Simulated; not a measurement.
## Geometry relaxation, with input and output: RaSi$_{2}$

RaSi$_{2}$ (I4/mmm, 3 atoms in the cell), computed with DFT PBEsol, scalar-relativistic, plane waves, PAW, no spin polarisation.

The structure was built on a prototype by a generator; it need not be a known phase. Figures and captions count atoms from 1; the log counts them from 0 in places.

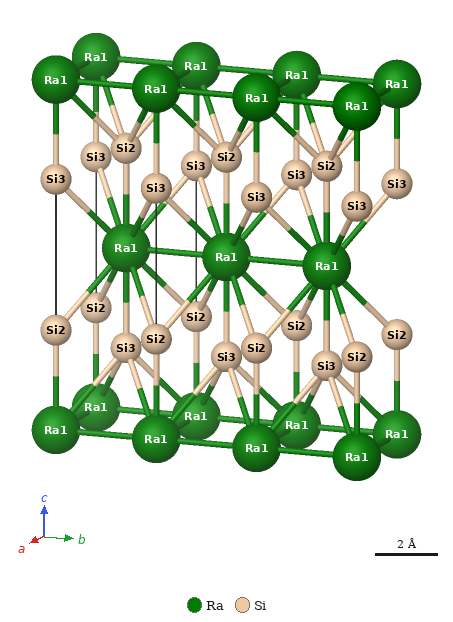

Fig. 1: The input geometry (ball-and-stick view of the cell 2 times as large as that of the calculation, set on its symmetry axes, repeated 1 × 3 × 1, seen slightly off an axis; atoms are numbered from 1 in the order of the input).

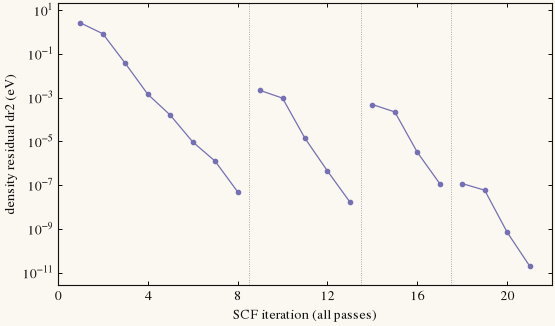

Fig. 2: Convergence of the self-consistent field: density residual dr2 against the SCF iteration. The dotted lines part the SCF passes of the relaxation: geometry steps, rejected trials and re-solves on a re-selected basis. The passes take 8, 5, 4 and 4 iterations.

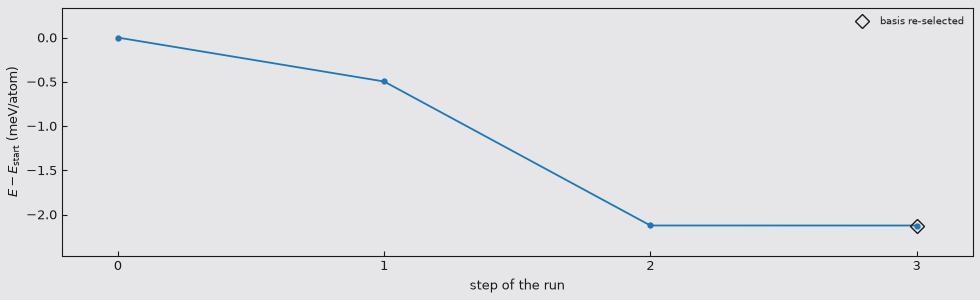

Fig. 3: Progress of the relaxation, step by step (the first geometry is step 0 here and step 1 in the log).

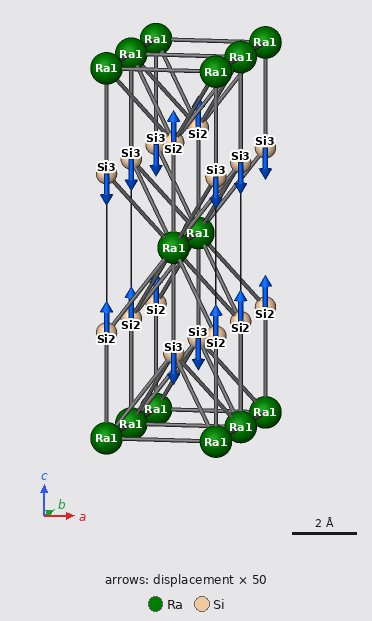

Fig. 4: The starting structure with the displacements (without the part carried along by the change of the cell) as blue arrows, magnified 50 times (ball-and-stick view of the cell 2 times as large as that of the calculation, set on its symmetry axes, repeated 1 × 2 × 1, seen slightly off an axis). After 2 geometry steps the energy has fallen by 2.1 meV per atom. The largest force component goes from 0.21 to 0.0046 eV/Å. The pressure goes from −0.07 to −0.25 GPa. The largest moves relative to the cell, 0.021 Å, are those of Si2 and Si3. Ra stays in place. The drawn cell changes at constant volume: a = b 3.532 → 3.522 Å (−0.3 %), c 11.756 → 11.825 Å (+0.6 %). Among the contacts that change: Ra1–Si2 3.346 → 3.386 Å, Ra1–Ra1 3.532 → 3.522 Å. The space group stays I4/mmm (No. 139). A last SCF at the same geometry on a re-selected plane-wave basis shifts the energy by next to nothing (0.0 meV per atom). (Atoms are counted from 1 in the order of the input.)

The input that produced these results follows, with the program's output.

**The input**
```yaml
crystal:
  lattice:
    - [-1.766116325, 1.766116325, 5.8777836523]
    - [1.766116325, -1.766116325, 5.8777836523]
    - [1.766116325, 1.766116325, -5.8777836523]
  atoms:
    - { symbol: Ra, position: [0.0, 0.0, 0.0] }
    - { symbol: Si, position: [0.2846198711, 0.2846198711, 0.0] }
    - { symbol: Si, position: [0.7153801289, 0.7153801289, 0.0] }
basis:
  ecutwfc: 600
  ecutrho_ratio: 5
kpoints:
  mp_grid: { grid: [12, 12, 12] }
hamiltonian:
  xc: pbesol
scf:
  occupations: { method: gaussian, width: 0.05 }
output:
  forces: true
  stress: true
  eigenvalues: true
relax:
  f_tol: 0.01
  max_steps: 40
  cell: { stress_tol: 0.1, fix: [volume] }
```

Launched with:
```bash
dft run input.yaml --threads 4 --pin off --max-ram 4096MiB --backend cpu --events-out ev --progress --plain --runs-dir out
```

**Log**
```
basis.fft_grid_basis auto: the FFT boxes are laid along the combinations [[1, 0, 1], [0, 1, 1], [0, 0, 1]] of the cell's own vectors, 3.532, 3.532 and 6.386 Å long. The dense box has 32×32×60 points. Along the cell's own vectors, as sized, it would have 60×60×60, 3.52 times as many. Of the 16 symmetry operations that the crystal satisfies within crystal.symmetry.tolerance (time reversal apart; of a slab, those that keep its plane) the dense box along the cell's own vectors carries 16, and the one as laid loses 12 of those. basis.fft_grid_basis: typed keeps the cell's own vectors: state it where this run's energies or levels are differenced outside the engine with another run's, or held beside a run that keeps those vectors.
Engine: dft, aarch64-unknown-linux-gnu
Pseudopotentials: kind: paw
Pseudopotential: Ra, paw, valence charge 20, recommended cutoff 540 eV (normal), Ra.paw
Pseudopotential: Si, paw, valence charge 4, recommended cutoff 420 eV (normal), Si.paw
Functional definition: PBEsol
  exchange = pbesol_x
  correlation = pbesol_c
Crystal: 3 atoms, lattice volume = 73.335 Å³
Basis set: ecut = 600 eV, 2451 PW (Γ), FFT grids on a1+a3, a2+a3, a3, exchange–correlation on 64×64×120 points (8 copies of the dense FFT grid, shifted against one another)
Bands: 18, of which v1, the nominal top of the filled ones, is band 14 counted from 1 (13 counted from 0)
Symmetry: 16 space group operations
Space group: I4/mmm (ITA 139), of the structure as read, at distance tolerance 4.2e-5 Å
k-points: 163 of 1728
Non-local potential: Ra, projectors of the file, l = 0: 3, l = 1: 3, l = 2: 3, l = 3: 3
Non-local potential: Si, projectors of the file, l = 0: 2, l = 1: 2, l = 2: 2
PAW form: soft (Blöchl's): semilocal exchange-correlation on the pseudo side does not see the compensation charge
PAW frozen core: Ra, regenerated for the run's functional, and the local potential with it (the file was generated under x = pbe(κ = 0.804, μ = 0.2195149727645171), c = pbe(β = 0.06672455060314922))
PAW frozen core: Si, regenerated for the run's functional, and the local potential with it (the file was generated under x = pbe(κ = 0.804, μ = 0.2195149727645171), c = pbe(β = 0.06672455060314922))
PAW one-centre angular grid: Ra, 590 points (default); XC on 64 Gauss nodes
PAW one-centre angular grid: Si, 110 points (default); XC on 64 Gauss nodes
Initial density: superposition of atomic densities (chi_scale 0.1, normalization cell, long waves kept (reshape's long-wave potential 0.01 eV rms))
Initial wavefunctions: pseudopotential atomic-orbital guess
Functional: x = pbesol(κ = 0.804, μ = 0.12345679012345678), c = pbesol(β = 0.046)
SCF iter   1: F=—  HF=-16428.967380 eV  |F-HF|=—  |Δ(HF+E_count)|=         —  Δρ=2.73e-2  dr2=2.59e0  ethr=3.10e-3  ⟨swp⟩=7.7  Hψ=18045  notcnv=0
preconditioner: auto → Kerker (q_TF=auto, 2.324 Å⁻¹)  [metal: Δε(μ)=0.014 eV  Ē_g=9.270 eV  σ=0.050 eV  W_gap=0.16  n_scr=12 (ndim 8)  ℏωp=17.3 eV  f_vac=0.000  D(μ)=2.26/eV (n_scr^D=12)]
SCF iter   2: F=—  HF=-16428.634958 eV  |F-HF|=—  |Δ(HF+E_count)|=   3.32e-1  Δρ=1.61e-2  dr2=8.23e-1  ethr=3.10e-3  ⟨swp⟩=2.7  Hψ=4874  notcnv=0  defer=13
SCF iter   3: F=—  HF=-16428.445820 eV  |F-HF|=—  |Δ(HF+E_count)|=   1.89e-1  Δρ=3.04e-3  dr2=3.66e-2  ethr=2.94e-3  ⟨swp⟩=3.0  Hψ=4535  notcnv=0  defer=14
SCF iter   4: F=—  HF=-16428.438686 eV  |F-HF|=—  |Δ(HF+E_count)|=   7.13e-3  Δρ=1.11e-3  dr2=1.42e-3  ethr=1.31e-4  ⟨swp⟩=3.0  Hψ=5436  notcnv=0  defer=30
SCF iter   5: F=—  HF=-16428.438459 eV  |F-HF|=—  |Δ(HF+E_count)|=   2.27e-4  Δρ=2.08e-4  dr2=1.58e-4  ethr=5.06e-6  ⟨swp⟩=2.2  Hψ=3682  notcnv=0  defer=30
SCF iter   6: F=—  HF=-16428.438427 eV  |F-HF|=—  |Δ(HF+E_count)|=   3.18e-5  Δρ=5.52e-5  dr2=9.41e-6  ethr=5.63e-7  ⟨swp⟩=2.1  Hψ=3473  notcnv=0  defer=30
SCF iter   7: F=—  HF=-16428.438425 eV  |F-HF|=—  |Δ(HF+E_count)|=   1.60e-6  Δρ=2.11e-5  dr2=1.23e-6  ethr=3.36e-8  ⟨swp⟩=2.0  Hψ=3561  notcnv=0  defer=30
SCF iter   8: F=-16428.438425 eV  HF=-16428.438425 eV  |F-HF|=3.93e-8  |Δ(HF+E_count)|=   2.06e-7  Δρ=4.06e-6  dr2=4.93e-8  ethr=3.57e-10  ⟨swp⟩=6.4  Hψ=16958  notcnv=0
SCF 1 converged in 8 iterations: F = -16428.438425 eV  dr2 = 4.93e-8
  greatest PAW one-centre occupation: 0.994 electrons in one spin orbital (limit 2), on the Ra atom at site 0 (counted from 0), in its partial waves of l = 2
relax step   1: F+E_penalty+E_count = -16428.43842516 eV  Δ(F+E_penalty+E_count) = +0.000e0 eV  max|allowed force component| = 2.061e-1 eV/Å  Δτ_max = 0.0000 Å  P = -0.070 GPa  Ω = 73.335 Å³  fix = [volume]  reactions: volume -0.070 GPa  (8 SCF iters, dr2 threshold 1.00e-7 eV, accepted)
Basis set: ecut = 600 eV, 2435 PW (Γ), FFT grids on a1+a3, a2+a3, a3, exchange–correlation on 64×64×120 points (8 copies of the dense FFT grid, shifted against one another)
Initial density: handed on by an earlier stage of this run
Initial wavefunctions: those handed on with the density
iter 1 solved again at ethr=7.25e-6 eV; its pass at ethr=3.10e-3 eV (dr2=2.03e-3 eV) is discarded
SCF iter   1: F=—  HF=-16428.440446 eV  |F-HF|=—  |Δ(HF+E_count)|=         —  Δρ=1.32e-3  dr2=2.12e-3  ethr=7.25e-6  ⟨swp⟩=2.0  Hψ=22263  notcnv=0
preconditioner: auto → Kerker (q_TF=auto, 2.324 Å⁻¹)  [metal: Δε(μ)=0.026 eV  Ē_g=9.301 eV  σ=0.050 eV  W_gap=0.29  n_scr=12 (ndim 8)  ℏωp=17.3 eV  f_vac=0.000  D(μ)=1.13/eV (n_scr^D=2)]
SCF iter   2: F=—  HF=-16428.440150 eV  |F-HF|=—  |Δ(HF+E_count)|=   2.95e-4  Δρ=8.41e-4  dr2=9.38e-4  ethr=7.25e-6  ⟨swp⟩=1.0  Hψ=2934  notcnv=0
SCF iter   3: F=—  HF=-16428.439919 eV  |F-HF|=—  |Δ(HF+E_count)|=   2.31e-4  Δρ=1.04e-4  dr2=1.37e-5  ethr=3.35e-6  ⟨swp⟩=2.6  Hψ=4132  notcnv=0
SCF iter   4: F=—  HF=-16428.439914 eV  |F-HF|=—  |Δ(HF+E_count)|=   5.01e-6  Δρ=2.16e-5  dr2=4.39e-7  ethr=4.90e-8  ⟨swp⟩=2.1  Hψ=3992  notcnv=0
SCF iter   5: F=-16428.439914 eV  HF=-16428.439914 eV  |F-HF|=5.80e-9  |Δ(HF+E_count)|=   3.16e-8  Δρ=4.17e-6  dr2=1.67e-8  ethr=1.07e-9  ⟨swp⟩=7.0  Hψ=15399  notcnv=0
SCF 2 converged in 5 iterations: F = -16428.439914 eV  dr2 = 1.67e-8
relax step   2: F+E_penalty+E_count = -16428.43991384 eV  Δ(F+E_penalty+E_count) = -1.489e-3 eV  max|allowed force component| = 1.489e-1 eV/Å  Δτ_max = 0.0348 Å  P = -0.386 GPa  Ω = 73.335 Å³  energy of the carried Pulay correction = +2.652e-19 eV  fix = [volume]  reactions: volume -0.386 GPa  (5 SCF iters, dr2 threshold 3.00e-7 eV, accepted)
iter 1 solved again at ethr=1.68e-6 eV; its pass at ethr=3.10e-3 eV (dr2=4.70e-4 eV) is discarded
SCF iter   1: F=—  HF=-16428.444921 eV  |F-HF|=—  |Δ(HF+E_count)|=         —  Δρ=6.10e-4  dr2=4.78e-4  ethr=1.68e-6  ⟨swp⟩=2.2  Hψ=21639  notcnv=0
preconditioner: auto → Kerker (q_TF=auto, 2.324 Å⁻¹)  [metal: Δε(μ)=0.029 eV  Ē_g=9.310 eV  σ=0.050 eV  W_gap=0.32  n_scr=12 (ndim 8)  ℏωp=17.3 eV  f_vac=0.000  D(μ)=0.93/eV (n_scr^D=2)]
SCF iter   2: F=—  HF=-16428.444852 eV  |F-HF|=—  |Δ(HF+E_count)|=   6.93e-5  Δρ=3.94e-4  dr2=2.19e-4  ethr=1.68e-6  ⟨swp⟩=1.0  Hψ=2934  notcnv=0
SCF iter   3: F=—  HF=-16428.444796 eV  |F-HF|=—  |Δ(HF+E_count)|=   5.55e-5  Δρ=5.33e-5  dr2=3.16e-6  ethr=7.83e-7  ⟨swp⟩=2.1  Hψ=4131  notcnv=0
SCF iter   4: F=-16428.444796 eV  HF=-16428.444796 eV  |F-HF|=6.88e-8  |Δ(HF+E_count)|=   3.95e-7  Δρ=8.76e-6  dr2=1.16e-7  ethr=1.07e-9  ⟨swp⟩=8.1  Hψ=17125  notcnv=0
SCF 3 converged in 4 iterations: F = -16428.444796 eV  dr2 = 1.16e-7
relax step   3: F+E_penalty+E_count = -16428.44479586 eV  Δ(F+E_penalty+E_count) = -4.882e-3 eV  max|allowed force component| = 4.552e-3 eV/Å  Δτ_max = 0.0144 Å  P = -0.249 GPa  Ω = 73.335 Å³  energy of the carried Pulay correction = +2.652e-19 eV  fix = [volume]  reactions: volume -0.249 GPa  (4 SCF iters, dr2 threshold 3.00e-7 eV, accepted)
Initial wavefunctions: pseudopotential atomic-orbital guess (no wavefunctions were taken with the density)
iter 1 solved again at ethr=8.84e-8 eV; its pass at ethr=3.10e-3 eV (dr2=2.47e-5 eV) is discarded
SCF iter   1: F=—  HF=-16428.444797 eV  |F-HF|=—  |Δ(HF+E_count)|=         —  Δρ=9.14e-6  dr2=1.16e-7  ethr=8.84e-8  ⟨swp⟩=4.7  Hψ=27948  notcnv=0
preconditioner: auto → Kerker (q_TF=auto, 2.324 Å⁻¹)  [metal: Δε(μ)=0.026 eV  Ē_g=9.308 eV  σ=0.050 eV  W_gap=0.28  n_scr=12 (ndim 8)  ℏωp=17.3 eV  f_vac=0.000  D(μ)=0.93/eV (n_scr^D=2)]
SCF iter   2: F=—  HF=-16428.444797 eV  |F-HF|=—  |Δ(HF+E_count)|=   4.60e-8  Δρ=5.96e-6  dr2=5.82e-8  ethr=4.15e-10  ⟨swp⟩=2.3  Hψ=4858  notcnv=0
SCF iter   3: F=—  HF=-16428.444797 eV  |F-HF|=—  |Δ(HF+E_count)|=   1.04e-8  Δρ=8.96e-7  dr2=6.95e-10  ethr=2.08e-10  ⟨swp⟩=2.2  Hψ=3672  notcnv=0
SCF iter   4: F=-16428.444797 eV  HF=-16428.444797 eV  |F-HF|=0.00e0  |Δ(HF+E_count)|=  3.64e-11  Δρ=2.02e-7  dr2=2.00e-11  ethr=1.00e-12  ⟨swp⟩=7.0  Hψ=15369  notcnv=0
SCF 4 converged in 4 iterations: F = -16428.444797 eV  dr2 = 2.00e-11
relax step   4: F+E_penalty+E_count = -16428.44479656 eV  Δ(F+E_penalty+E_count) = -7.022e-7 eV  max|allowed force component| = 4.573e-3 eV/Å  Δτ_max = 0.0000 Å  P = -0.250 GPa  Ω = 73.335 Å³  fix = [volume]  reactions: volume -0.250 GPa  stress off target by 8.68e-3 GPa on what of the cell is left free  SCF on the basis re-selected at this cell (its energy is not comparable with the rows above)  (4 SCF iters)
basis re-selected at this cell: Δ(F+E_penalty+E_count) = -7.022e-7 eV, ΔP = -0.000 GPa vs the last step (what re-selecting the basis moved, of the pressure what is left beyond the Pulay correction that the steps carried, after the strain that the cell walked since its last selection, with what the two solves' SCF thresholds leave and, on support functions, any second-order correction that the steps lacked; it is no measure of the basis error at this ecutwfc). This SCF's stress stands 8.68e-3 GPa from its target on what of the cell is left free (relax.cell.stress_tol is 1.00e-1 GPa) and its largest allowed force component is 4.57e-3 eV/Å (relax.f_tol is 1.00e-2 eV/Å): within both
SCF converged after 4 iterations
Free energy (F): -16428.444797 eV
Harris-Foulkes:  -16428.444797 eV  (|F-HF|=0.00e0)
Internal energy: -16428.443630 eV  (E = F + TS)
E sigma→0 (E₀):  -16428.444213 eV
Entropy (-TS):   -0.001166 eV (-0.389 meV/atom)
Fermi energy:    10.939520 eV
--- Per-component energies (eV) ---
  E_band       = -499.440398
  E_kinetic    = 406.112397
  E_local      = -3186.204184  (includes V_loc(G=0)·N_el)
  E_nonlocal   = 539.841478
  E_hartree    = 1229.215897
  E_xc         = -704.543832
  E_vxc        = -291.029729  (∫ρ·V_xc dr)
  E_paw        = -12257.099547  (= ΣΔE_a)
  E_vpaw       = -426.592399  (= ΣTr[D̂ρ^β])
  E_aug_tail   = 0.000231  (compensation charges beyond the density's cutoff)
  E_ewald      = -2456.047406
  E_core_change = 0.281336  (= ΣΔE_core)
  E_smearing   = -0.001166  (= −TS)
  E_closure    = 0.000000  (closes the sum)
  Σ components = -16428.444797   (vs F -16428.444797, Δ=0.00e0)
--- Forces (eV/Å), atoms counted from 1 ---
  atom   1  Ra     0.00000000    -0.00000000    -0.00000000
  atom   2  Si     0.00000000    -0.00000000     0.00457347
  atom   3  Si    -0.00000000    -0.00000000    -0.00457347
  max |Σ_I F_I| component: 5.20e-17 eV/Å
--- Stress (GPa, compression-positive) ---
       -0.245192      -0.000000       0.000000
       -0.000000      -0.245192       0.000000
       -0.000000      -0.000000      -0.258213
  P = ⅓ Tr σ = -0.2495 GPa (-2.495 kbar)
--- Band table (eV; the first three rows and the last of 163) ---
  k-point 0: bands = ["-52.7914", "-52.7708", "-52.7142", "-52.7142", "-52.7000", "-19.0902", "-1.2496", "0.1906", "0.2528", "0.2528", "7.8060", "8.9759", "10.3314", "10.3314", "11.7191", "12.1971", "13.9525", "15.0900"]
  k-point 1: bands = ["-52.7909", "-52.7709", "-52.7143", "-52.7143", "-52.6998", "-19.0618", "-1.1850", "-0.1345", "0.0652", "0.5169", "7.4898", "9.4352", "9.7031", "9.9943", "12.1232", "13.1339", "14.8290", "15.0502"]
  k-point 2: bands = ["-52.7894", "-52.7713", "-52.7145", "-52.7145", "-52.6993", "-18.9838", "-1.0089", "-0.6595", "-0.4019", "1.0097", "6.7908", "8.6203", "9.6991", "10.4086", "13.1724", "13.7434", "14.9604", "15.5411"]
  k-point 162: bands = ["-52.7914", "-52.7708", "-52.7142", "-52.7142", "-52.7000", "-19.0895", "-1.8821", "0.2473", "0.2473", "1.6086", "5.8271", "10.5679", "10.5818", "10.5818", "11.4858", "12.2811", "12.3516", "15.1619"]
--- Relaxed structure (3 steps of the walk, 3 accepted, 1 SCFs on fresh bases) ---
  F+E_penalty+E_count = -16428.44479656 eV   max|allowed force component| = 4.573e-3 eV/Å   (the final SCF, on the basis selected at the relaxed cell)
  cell:  # Å, volume = 73.3352 Å³
    - [-1.7609001826061799, 1.7609001826061799, 5.912657595071286]
    - [1.7609001826061799, -1.7609001826061799, 5.912657595071286]
    - [1.7609001826061799, 1.7609001826061799, -5.912657595071286]
  atoms:
    - { symbol: Ra, position: [1.9675482898478841e-19, 1.9675482898478834e-19, -6.30438795756486e-35] }
    - { symbol: Si, position: [0.2863602212873518, 0.2863602212873518, -5.19866136349074e-35] }
    - { symbol: Si, position: [0.7136397787126483, 0.7136397787126483, -1.8254031350565997e-34] }
```

**Trajectory as extended XYZ (Å, eV, eV/Å), 4 frames, from step=1 to step=4**
```
3
Lattice="-1.7661 1.7661 5.8778 1.7661 -1.7661 5.8778 1.7661 1.7661 -5.8778" Properties=species:S:1:pos:R:3:forces:R:3 step=1 energy=-16428.43843 pressure_GPa=-0.07
Ra    0.0000    0.0000    0.0000    0.0000   0.0000   0.0000
Si    0.0000    0.0000    3.3459    0.0000   0.0000   0.2061
Si    0.0000    0.0000    8.4097    0.0000   0.0000  -0.2061
3
Lattice="-1.7548 1.7548 5.9539 1.7548 -1.7548 5.9539 1.7548 1.7548 -5.9539" Properties=species:S:1:pos:R:3:forces:R:3 step=2 energy=-16428.43991 pressure_GPa=-0.39
Ra    0.0000    0.0000    0.0000    0.0000   0.0000   0.0000
Si    0.0000    0.0000    3.4245    0.0000   0.0000  -0.1489
Si    0.0000    0.0000    8.4833    0.0000   0.0000   0.1489
3
Lattice="-1.7609 1.7609 5.9127 1.7609 -1.7609 5.9127 1.7609 1.7609 -5.9127" Properties=species:S:1:pos:R:3:forces:R:3 step=3 energy=-16428.44480 pressure_GPa=-0.25
Ra    0.0000    0.0000    0.0000    0.0000   0.0000   0.0000
Si    0.0000    0.0000    3.3863    0.0000   0.0000   0.0046
Si    0.0000    0.0000    8.4390    0.0000   0.0000  -0.0046
3
Lattice="-1.7609 1.7609 5.9127 1.7609 -1.7609 5.9127 1.7609 1.7609 -5.9127" Properties=species:S:1:pos:R:3:forces:R:3 step=4 energy=-16428.44480 pressure_GPa=-0.25
Ra    0.0000    0.0000    0.0000    0.0000   0.0000   0.0000
Si    0.0000    0.0000    3.3863    0.0000   0.0000   0.0046
Si    0.0000    0.0000    8.4390    0.0000   0.0000  -0.0046
```

**Summary**

```csv
quantity,value
outcome,converged
space group (tolerance 0.01 Å),I4/mmm (139)
electrons treated,28
free energy,−16428.4448 eV
Fermi energy,10.940 eV
gap on the k-point mesh,none (metallic)
pressure,−0.25 GPa
final volume,73.34 Å³
largest force (length of the vector) at the end,0.005 eV/Å
final cell,"a = 6.416 Å, b = 6.416 Å, c = 6.416 Å, α = 148.14°, β = 148.14°, γ = 45.68°"
hardware,"4 threads of Arm Neoverse N1, 98 GiB of memory available, shared host"
wall time,47 s (CPU time 3 min)
peak memory,0.76 GiB
```

**Remarks**

Spin–orbit coupling is left out, which matters for Ra.
